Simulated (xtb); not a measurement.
## Run report: C2H5NSn, geometry relaxation (part 1 of 2)

C2H5NSn, SMILES C#C[NH][SnH3], computed with GFN2-xTB (xtb 6.7.1 later snapshot).

The geometry comes from this level: GFN2-xTB.

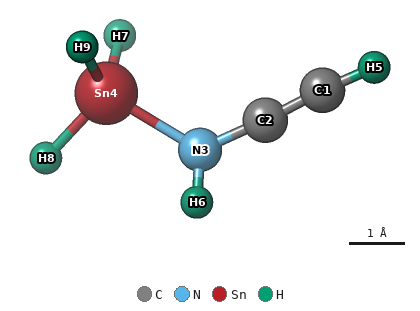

Fig. 1: The input geometry (ball-and-stick view, seen at a tilt; atoms are numbered from 1 in the order of the input). Sticks mark near contacts.

Results in brief:

```csv
quantity,value
outcome,converged
electrons treated,22
total energy,−11.740277 hartree
dispersion energy,−0.004820 hartree
basis functions,27
HOMO,−9.59 eV
LUMO,−5.03 eV
dipole moment,1.41 D
hardware,"1 thread of Arm Neoverse V1, 24 GiB of memory available, shared host"
peak memory,0.078 GiB
```

Input (struc.xyz):
```
9

C      1.01047000     2.16320000    -0.63835000
C      0.86070000     0.97832000    -0.52960000
N      0.61524000    -0.32996000    -0.39863000
Sn    -0.98180000    -1.11670000     0.54204000
H      1.18443000     3.18404000    -0.78851000
H      1.46182000    -0.88078000    -0.43758000
H     -2.31604000    -0.54337000    -0.25204000
H     -0.76436000    -2.75092000     0.34200000
H     -1.07045000    -0.70383000     2.16066000
```

Launch command:
```bash
xtb struc.xyz -o tight > run.log 2> xtb.err
```

The program's output:
```
* xtb version 6.7.1
   ID    Z sym.   atoms
    1    6 C      1, 2
    2    7 N      3
    3   50 Sn     4
    4    1 H      5-9

           -------------------------------------------------
          |                Calculation Setup                |
           -------------------------------------------------

          program call               : xtb struc.xyz -o tight
          coordinate file            : struc.xyz
          omp threads                :                     1

           -------------------------------------------------
          |                 G F N 2 - x T B                 |
           -------------------------------------------------

      * Hamiltonian:
        H0-scaling (s, p, d)           1.850000    2.230000    2.230000
        zeta-weighting                 0.500000
      * Dispersion:
        s8                             2.700000
        a1                             0.520000
        a2                             5.000000
        s9                             5.000000
      * Repulsion:
        kExp                           1.500000    1.000000
        rExp                           1.000000
      * Coulomb:
        alpha                          2.000000
        third order                    shell-resolved
        anisotropic                    true
        a3                             3.000000
        a5                             4.000000
        cn-shift                       1.200000
        cn-exp                         4.000000
        max-rad                        5.000000

          ...................................................
          :                      SETUP                      :
          :.................................................:
          :  # basis functions                  27          :
          :  # atomic orbitals                  26          :
          :  # shells                           14          :
          :  # electrons                        22          :
          :  max. iterations                   250          :
          :  Hamiltonian                  GFN2-xTB          :
          :  restarted?                      false          :
          :  GBSA solvation                  false          :
          :  PC potential                    false          :
          :  electronic temp.          300.0000000     K    :
          :  accuracy                    1.0000000          :
          :  -> integral cutoff          0.2500000E+02      :
          :  -> integral neglect         0.1000000E-07      :
          :  -> SCF convergence          0.1000000E-05 Eh   :
          :  -> wf. convergence          0.1000000E-03 e    :
          :  Broyden damping             0.4000000          :
          :  net charge                          0          :
          :  unpaired electrons                  0          :
          ...................................................

 iter      E             dE          RMSdq      gap      omega  full diag
   1    -11.6288741 -0.116289E+02  0.108E+01    2.69       0.0  T
   2    -11.6993901 -0.705160E-01  0.131E+01    5.73       1.0  T
   3    -11.9150081 -0.215618E+00  0.723E+00    5.06       1.0  T
   4    -11.8838611  0.311470E-01  0.407E+00    4.62       1.0  T
   5    -11.9304205 -0.465593E-01  0.949E-01    4.55       1.0  T
   6    -11.9356552 -0.523471E-02  0.604E-01    4.45       1.0  T
   7    -11.9359576 -0.302393E-03  0.290E-01    4.51       1.0  T
   8    -11.9360346 -0.770243E-04  0.328E-02    4.55       1.0  T
   9    -11.9360347 -0.761334E-07  0.111E-02    4.55       3.0  T
  10    -11.9360348 -0.136204E-06  0.532E-03    4.55       6.3  T
  11    -11.9360348 -0.110380E-07  0.162E-03    4.55      20.6  T
  12    -11.9360348 -0.345814E-08  0.366E-04    4.55      91.0  T
  13    -11.9360348 -0.381206E-10  0.699E-05    4.55     477.0  T

   *** convergence criteria satisfied after 13 iterations ***

         #    Occupation            Energy/Eh            Energy/eV
      -------------------------------------------------------------
         1        2.0000           -0.7808984             -21.2493
       ...           ...                  ...                  ...
         5        2.0000           -0.4928038             -13.4099
         6        2.0000           -0.4694791             -12.7752
         7        2.0000           -0.4639208             -12.6239
         8        2.0000           -0.4533576             -12.3365
         9        2.0000           -0.4422123             -12.0332
        10        2.0000           -0.3875045             -10.5445
        11        2.0000           -0.3522460              -9.5851 (HOMO)
        12                         -0.1850178              -5.0346 (LUMO)
        13                         -0.1559258              -4.2430
        14                         -0.1492969              -4.0626
        15                         -0.1464949              -3.9863
        16                         -0.1081543              -2.9430
       ...                                ...                  ...
        26                          1.4785520              40.2334
      -------------------------------------------------------------
                  HL-Gap            0.1672282 Eh            4.5505 eV
             Fermi-level           -0.2686319 Eh           -7.3098 eV

 SCC (total)                   0 d,  0 h,  0 min,  0.004 sec
 SCC setup                      ...        0 min,  0.000 sec (  1.419%)
 Dispersion                     ...        0 min,  0.000 sec (  0.847%)
 classical contributions        ...        0 min,  0.000 sec (  0.168%)
 integral evaluation            ...        0 min,  0.001 sec ( 15.428%)
 iterations                     ...        0 min,  0.002 sec ( 57.879%)
 molecular gradient             ...        0 min,  0.001 sec ( 22.338%)
 printout                       ...        0 min,  0.000 sec (  1.640%)

         :::::::::::::::::::::::::::::::::::::::::::::::::::::
         ::                     SUMMARY                     ::
         :::::::::::::::::::::::::::::::::::::::::::::::::::::
         :: total energy             -11.740276880449 Eh    ::
         :: gradient norm              0.000398244817 Eh/a0 ::
         :: HOMO-LUMO gap              4.550512234324 eV    ::
         ::.................................................::
         :: SCC energy               -11.936033137102 Eh    ::
         :: -> isotropic ES            0.011619013539 Eh    ::
         :: -> anisotropic ES          0.003396040105 Eh    ::
         :: -> anisotropic XC          0.009715161285 Eh    ::
         :: -> dispersion             -0.004820374298 Eh    ::
         :: repulsion energy           0.195756256653 Eh    ::
         :: add. restraining           0.000000000000 Eh    ::
         :: total charge               0.000000000000 e     ::
         :::::::::::::::::::::::::::::::::::::::::::::::::::::

      -----------------------------------------------------------
     |                   =====================                   |
     |                        A N C O P T                        |
     |                   =====================                   |
     |               Approximate Normal Coordinate               |
     |                Rational Function Optimizer                |
      -----------------------------------------------------------

          ...................................................
          :                      SETUP                      :
          :.................................................:
          :   optimization level             tight          :
          :   max. optcycles                   200          :
          :   ANC micro-cycles                  20          :
          :   degrees of freedom                21          :
          :.................................................:
          :   RF solver                   davidson          :
          :   write xtbopt.log                true          :
          :   linear?                        false          :
          :   energy convergence         0.1000000E-05 Eh   :
          :   grad. convergence          0.8000000E-03 Eh/α :
          :   maximum RF displ.          1.0000000          :
          :   Hlow (freq-cutoff)         0.1000000E-01      :
          :   Hmax (freq-cutoff)         5.0000000          :
          :   S6 in model hess.         20.0000000          :
          ...................................................

generating ANC from exact Hessian ...
Using Lindh-Hessian (1995)
 Shifting diagonal of input Hessian by    9.7502514444038658E-003
 Lowest  eigenvalues of input Hessian
    0.000000    0.000000    0.000000    0.000000    0.000000    0.000000
    0.010000    0.010129    0.011435    0.012218    0.012422    0.013169
    0.013567    0.014203    0.026333    0.027765    0.098190    0.128864
 Highest eigenvalues
    0.299404    0.532325    0.772922    1.229195    1.348780    2.694068

........................................................................
.............................. CYCLE    1 ..............................
........................................................................

 iter      E             dE          RMSdq      gap      omega  full diag
   1    -11.9360348 -0.119360E+02  0.373E-05    4.55       0.0  T
   2    -11.9360348 -0.952127E-12  0.336E-05    4.55     991.5  T
   3    -11.9360348 -0.192202E-11  0.128E-05    4.55    2613.0  T
     SCC iter.                  ...        0 min,  0.001 sec
     gradient                   ...        0 min,  0.001 sec
 * total energy  :   -11.7402769 Eh     change       -0.9650947E-11 Eh
   gradient norm :     0.0003983 Eh/α   predicted     0.0000000E+00 (-100.00%)
   displ. norm   :     0.0189563 α      lambda       -0.2210474E-05
   maximum displ.:     0.0142589 α      in ANC's #2, #6, #1, ...

   *** GEOMETRY OPTIMIZATION CONVERGED AFTER 1 ITERATIONS ***

------------------------------------------------------------------------
 total energy gain   :        -0.0000000 Eh       -0.0000 kcal/mol
 total RMSD          :         0.0000000 a0        0.0000 Å
 total power (kW/mol):        -0.0000000 (step)   -0.0000 (real)
------------------------------------------------------------------------

 ANCopt (total)                0 d,  0 h,  0 min,  0.003 sec
 optimizer setup                ...        0 min,  0.000 sec (  2.043%)
 model hessian                  ...        0 min,  0.000 sec (  6.640%)
 ANC generation                 ...        0 min,  0.000 sec (  3.673%)
 coordinate transformation      ...        0 min,  0.000 sec (  0.315%)
 single point calculation       ...        0 min,  0.002 sec ( 76.145%)
 optimization log               ...        0 min,  0.000 sec (  2.311%)
 hessian update                 ...        0 min,  0.000 sec (  0.067%)
 rational function              ...        0 min,  0.000 sec (  3.359%)

================
 final structure:
================
9
 xtb: 6.7.1
C            1.01047000000000        2.16320000000000       -0.63835000000000
C            0.86070000000000        0.97832000000000       -0.52960000000000
N            0.61524000000000       -0.32996000000000       -0.39863000000000
Sn          -0.98180000000000       -1.11670000000000        0.54204000000000
H            1.18443000000000        3.18404000000000       -0.78851000000000
H            1.46182000000000       -0.88078000000000       -0.43758000000000
H           -2.31604000000000       -0.54337000000000       -0.25204000000000
H           -0.76436000000000       -2.75092000000000        0.34200000000000
H           -1.07045000000000       -0.70383000000000        2.16066000000000

 Bond Distances (Angstroems)
```

Timing: the xtb run behind this (9 atoms in its input) needed 0.03 s of wall time on one thread of Arm Neoverse V1. The machine was shared with other jobs, which can slow a run.
